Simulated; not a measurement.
# Neighbours in Zn₂TeS, shell by shell

Zn₂TeS in the tetragonal space group P4̄m2, a = 4.049 Å and c = 5.691 Å. The picture shows the structure after relaxing cell and atoms with PBEsol.

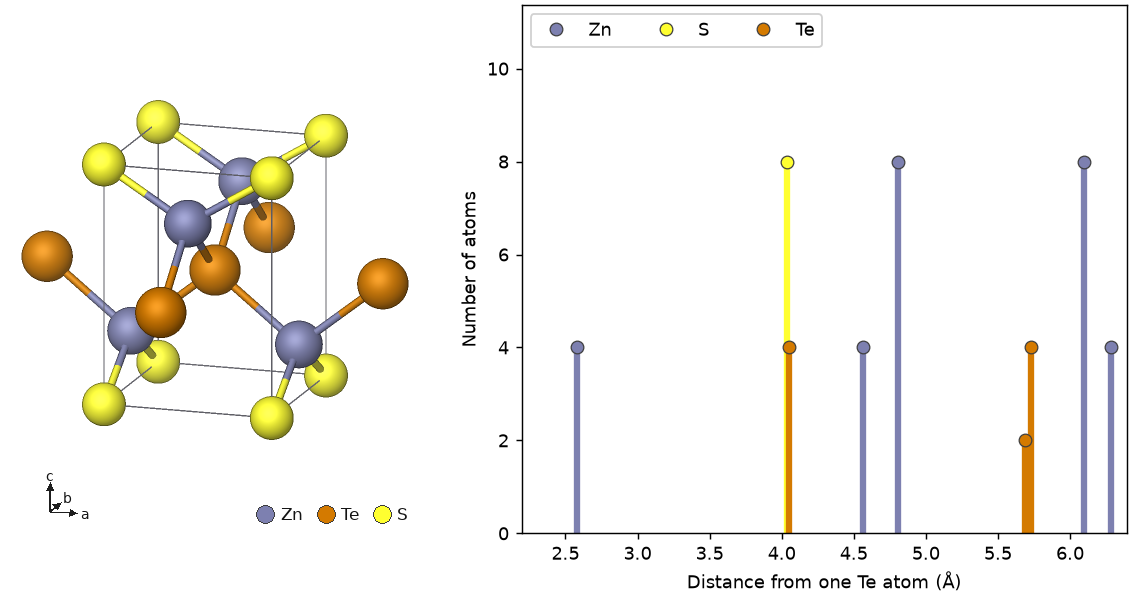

Counting outward from one Te, the atoms come in shells: 4 Zn at 2.58 Å, 8 S at 4.04 Å, 4 Te at 4.05 Å and 4 Zn at 4.56 Å. A pair distribution function has its peaks at these distances, each broadened by the atoms' motion. The nearest other Te atoms lie 4.05 Å away, 1.57 times as far as the first shell.

| distance (Å) | element | atoms |
| --- | --- | --- |
| 2.583 | Zn | 4 |
| 4.037 | S | 8 |
| 4.049 | Te | 4 |
| 4.561 | Zn | 4 |
| 4.803 | Zn | 8 |
| 5.691 | Te | 2 |
| 5.727 | Te | 4 |
| 6.099 | Zn | 8 |
| 6.282 | Zn | 4 |

The structure was constructed for the calculation and doesn't come from an experiment.

Measured cost: 16 s on 2 threads of Arm Neoverse V2, shared host (cell relaxation, PBEsol, Zn2TeS, 4 atoms, k-mesh 8×8×6, cutoff 420 eV).
